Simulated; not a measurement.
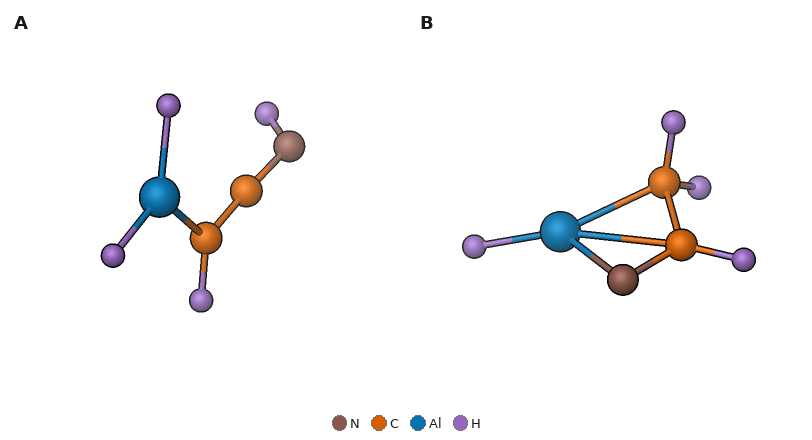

2 stationary structures of one formula. Geometries: PBE-D4/def2-SVP. Electronic energies: PBE-D4/def2-SVP, without zero-point energy. No frequency run is at hand to confirm each as a minimum. Each is one conformer, not always the lowest.

### Rank them by energy, lowest first.

B is lowest; A lies 5.1 kcal/mol above it (C1).

Run times: of two timed runs behind this (inputs of 8 atoms), the shorter needed 18 s of wall time and the longer 22 s, on 2 threads of Arm Neoverse V1. The hosts were shared, so the times are rough. The program was a development build.
